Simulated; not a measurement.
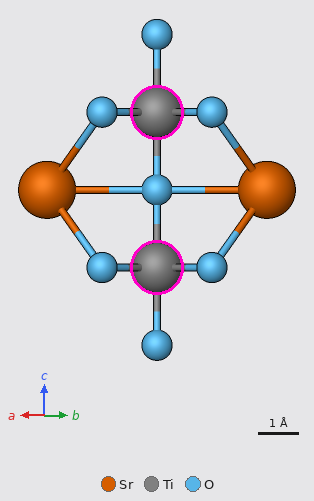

Perfect SrTiO₃. Style: ball-and-stick. Shown: the atoms within 4.6 Å of one point, in a slice 3.4 Å thick across the line of sight, along [110].

All numbers below come from DFT, PBEsol, PAW, plane waves. (plane-wave cutoff 420 eV; k-point mesh 1 × 1 × 1; mesh shifted by (0.25, 0.25, 0.25); no spin polarisation) Fermi-Dirac smearing of 0.01 eV. The axes drawn are those of the host's conventional cell.

Two titanium atoms are replaced by calcium, the two sites 3.9 Å apart at the ringed places, in charge state 0. The supercell has 40 sites, and the atoms are relaxed at the host's cell.

**Predict the relaxed surroundings of the defect.**

One site: in the host the Ti atom has 6 O at 1.95 Å; the Ca atom ends with 6 O at 2.11 to 2.26 Å. The other site: in the host the Ti atom has 6 O at 1.95 Å; the Ca atom ends with 6 O at 2.11 to 2.25 Å. Of the host's atoms, an oxygen atom moves furthest from its site, by 1.26 Å. The Ca atom itself moves about 0.52 Å from where it was put, the exact value depending on how a shift of the host is counted. The Ca atom itself moves about 0.51 Å from where it was put, the exact value depending on how a shift of the host is counted.

The relaxed defect, seen from the same direction:

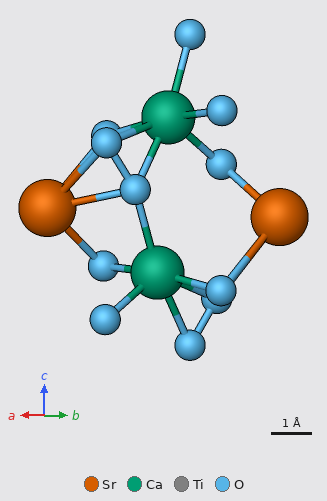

Limits of the set-up: the periodic images lie only 7.8 Å apart, so the values are limited by the cell's size.

Run time: the PBEsol relaxation behind this (40 atoms in its input) took 76 s (wall time) on 7 threads of Arm Neoverse V2. Launch command: `dft run in.yaml --threads 7 --pin off --max-ram 13300MiB --runs-dir r --events-out ev --progress --plain`. The machine was shared with other jobs. The program was a development build.
